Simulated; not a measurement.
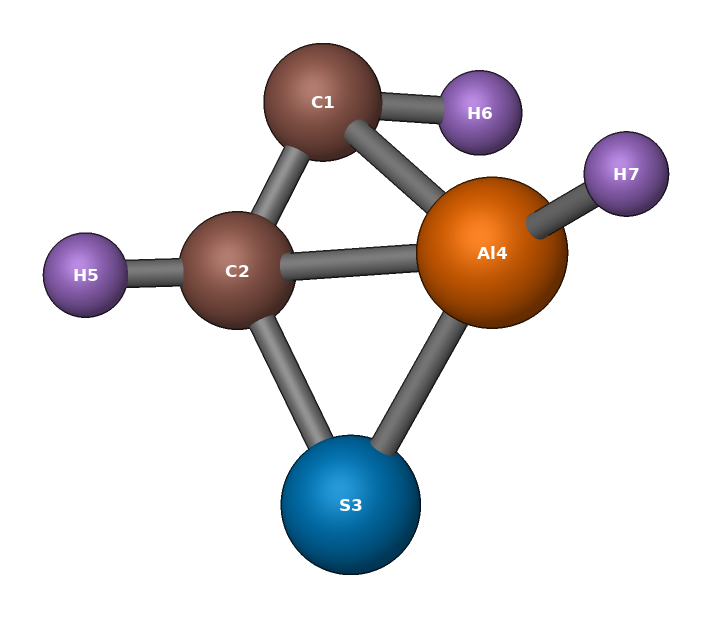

The questions are on Mulliken charges. The computed structure is the end point of a PBE0-D4/def2-TZVP optimisation. No frequency run is at hand to confirm it as a minimum. Method: RKS PBE0-D4/def2-TZVP.

Which atom carries the highest charge (most positive or least negative)?

Al4 (0.30 e).

And the lowest?

C1 (−0.37 e).

List the Mulliken charges.

```tsv
atom	value (e)
C1	−0.37
C2	−0.02
S3	−0.18
Al4	0.30
H5	0.16
H6	0.16
H7	−0.04
```

Mulliken values depend strongly on the basis set and can even reverse the polarity of a bond.

Timing: the PBE0-D4/def2-TZVP run behind this (7 atoms in its input) took 28 s on 2 threads of Arm Neoverse V2. The host was shared, so the time is rough. The program was a development build.
